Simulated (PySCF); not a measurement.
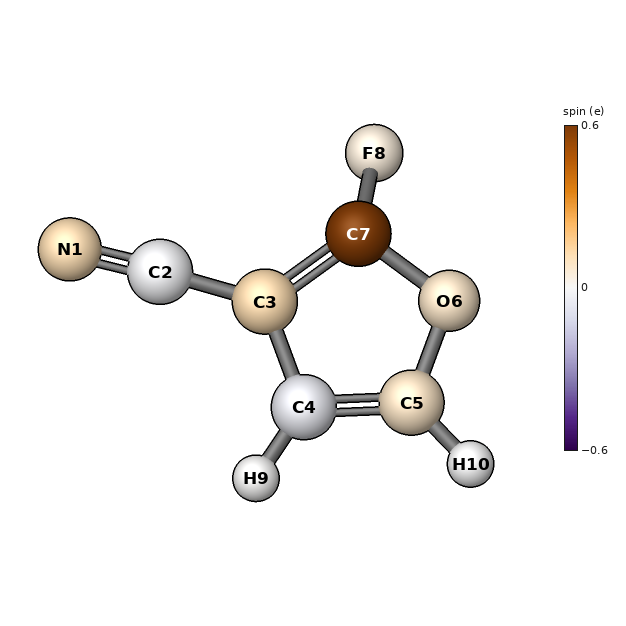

Atoms are coloured by their Mulliken spin populations. Charge −1, doublet. Computed geometry: GFN2-xTB optimisation. No frequency run is at hand to confirm it as a minimum. Method: UKS B3LYP, pcH-1 on C F H N O, non-relativistic (PySCF 2.14.0).

Which atom carries the largest spin population?

Answer. C7 (0.60 e).

Which atom has the lowest spin population?

Answer. C4 (−0.04 e); a negative value comes from spin polarisation.

List the Mulliken spin populations.

| atom | value (e) |
| --- | --- |
| N1 | 0.12 |
| C2 | −0.01 |
| C3 | 0.12 |
| C4 | −0.04 |
| C5 | 0.09 |
| O6 | 0.08 |
| C7 | 0.60 |
| F8 | 0.05 |
| H9 | 0.00 |
| H10 | 0.00 |

Mulliken values depend strongly on the basis set.

Timing: the PySCF run behind this (10 atoms in its input) took 40 s of wall time on one thread of Arm Neoverse V2, with a peak memory of 0.77 GiB. The host was shared with other jobs, which can slow a run.
